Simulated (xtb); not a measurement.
**Run report: BBr₃, polarizability calculation**

The run: polarizability calculation of BBr₃. Method and program: PTB (xtb 6.7.1 later snapshot).

The geometry comes from this level: GFN2-xTB.

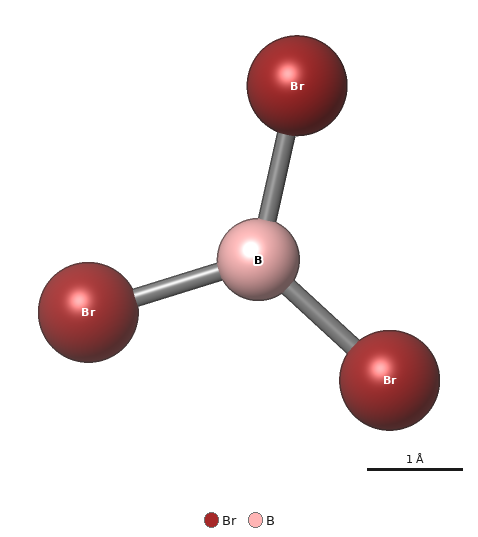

*The structure (ball-and-stick view, seen at a tilt).*

Bond lengths as drawn: B–Br 1.88 Å.

The input (geom.xyz)
```
4

Br    -1.52622000    -0.93229000     0.57342000
B     -0.00022000     0.00070000     0.00058000
Br     1.68754000    -0.44477000     0.69378000
Br    -0.16110000     1.37636000    -1.26778000
```

Launched with:
```bash
xtb geom.xyz --ptb --alpha -P 1 | tee geom.out
```

What the program printed
```
* xtb version 6.7.1
   ID    Z sym.   atoms
    1   35 Br     1, 3, 4
    2    5 B      2

           -------------------------------------------------
          |                Calculation Setup                |
           -------------------------------------------------

          program call               : xtb geom.xyz --ptb --alpha -P 1
          coordinate file            : geom.xyz
          omp threads                :                     1

           -------------------------------------------------
          |                      P T B                      |
           -------------------------------------------------

                              @@@ @

          ...................................................
          :                      SETUP                      :
          :.................................................:
          :  # atomic orbitals                  52          :
          :  # shells                           20          :
          :  # electrons                        24          :
          :  # open shells                       0          :
          :  max. iterations                     2          :
          :  Hamiltonian                       PTB          :
          :  PC potential                    false          :
          :  electronic temp.          300.0000000     K    :
          :  -> integral cutoff          0.2500000E+02      :
          :  verbosity level                     2          :
          ...................................................

          --- Calculation progress: ---
              1st iteration...
              2nd iteration...
          --- Two-step SCF done. ---

           -------------------------------------------------
          |                Property Printout                |
           -------------------------------------------------

    * Orbital Energies and Occupations

         #    Occupation            Energy/Eh            Energy/eV
      -------------------------------------------------------------
         1        2.0000           -0.9886677             -26.9030
         2        2.0000           -0.9667997             -26.3080
         3        2.0000           -0.9667527             -26.3067
         4        2.0000           -0.6611396             -17.9905
         5        2.0000           -0.5321090             -14.4794
         6        2.0000           -0.5315041             -14.4630
         7        2.0000           -0.4587181             -12.4824
         8        2.0000           -0.4513982             -12.2832
         9        2.0000           -0.4428856             -12.0515
        10        2.0000           -0.4422339             -12.0338
        11        2.0000           -0.4420042             -12.0275
        12        2.0000           -0.4415684             -12.0157 (HOMO)
        13                         -0.0314913              -0.8569 (LUMO)
        14                          0.0621211               1.6904
        15                          0.0623456               1.6965
        16                          0.0872387               2.3739
        17                          0.1849859               5.0337
        18                          0.1850069               5.0343
        19                          0.2008379               5.4651
        20                          0.2008782               5.4662
        21                          0.2264743               6.1627
        22                          0.2691140               7.3230
        23                          0.2691476               7.3239
       ...                                ...                  ...
        52                        122.3236972            3328.5972
      -------------------------------------------------------------
                  HL-Gap            0.4100770 Eh           11.1588 eV
             Fermi-level            0.0000000 Eh            0.0000 eV

    * Atomic partial charges (q)     Shell populations (p)
    ------------------------------------------------------------------------------------
      #  sym   q                     1          2          3          4          5
    ------------------------------------------------------------------------------------
      1  Br    0.18597               1.35609    0.38091    3.94881    1.03763    0.09059
      2  B    -0.55939               0.55581    0.18578    1.50807    0.63981    0.66991
      3  Br    0.18614               1.35612    0.38094    3.94877    1.03739    0.09063
      4  Br    0.18727               1.35609    0.38091    3.94784    1.03740    0.09050
    ------------------------------------------------------------------------------------
      total:   0.00000

Wiberg/Mayer (AO) data.
largest (>0.10) Wiberg bond orders for each atom

 ---------------------------------------------------------------------------
     #   Z sym  total        # sym  WBO       # sym  WBO       # sym  WBO
 ---------------------------------------------------------------------------
     1  35      1.388 --     2      1.321
     2   5      3.964 --     4      1.322     1      1.321     3      1.321
     3  35      1.387 --     2      1.321
     4  35      1.388 --     2      1.322
 ---------------------------------------------------------------------------

Topologies differ in total number of bonds
Writing topology from bond orders to xtbtopo.mol

 --------------------------------------
    Molecular dipole moment (a.u.)
    X        Y        Z
 --------------------------------------
    0.0005   0.0027  -0.0023
 --------------------------------------
    Total dipole moment (a.u. / Debye):
    0.0036   0.0091

 --------------------------------------
    Molecular quadrupole tensor: (a.u.)
         X         Y         Z
    X    1.0134
    Y    0.1230   -0.3264
    Z    0.1715   -0.8660   -0.6870

 --------------------------------------
    Numerical polarizability tensor: (a.u.)
         X         Y         Z
    X   62.2569    2.0604    2.2818
    Y    2.0604   52.0307  -11.8571
    Z    2.2818  -11.8571   49.5328
 --------------------------------------
    Total isotropic dipole polarizability (a.u. / Å³):
   54.6068   8.0919

------------------------------------------------------------------------
------------------------------------------------------------------------
 total:
 *  cpu-time:     0 d,  0 h,  0 min,  0.011 sec
 * ratio c/w:     0.999 speedup
 SCF:
 *  cpu-time:     0 d,  0 h,  0 min,  0.010 sec
 * ratio c/w:     0.999 speedup
```

Standard error
```
normal termination of xtb
```

Summary

```json
{"quantity": "outcome", "value": "converged"}
{"quantity": "electrons treated", "value": "24"}
{"quantity": "HOMO", "value": "−12.02 eV"}
{"quantity": "LUMO", "value": "−0.86 eV"}
{"quantity": "dipole moment", "value": "0.01 D"}
{"quantity": "hardware", "value": "1 thread of Arm Neoverse V2, 24 GiB of memory available, shared host"}
{"quantity": "peak memory", "value": "0.076 GiB"}
```
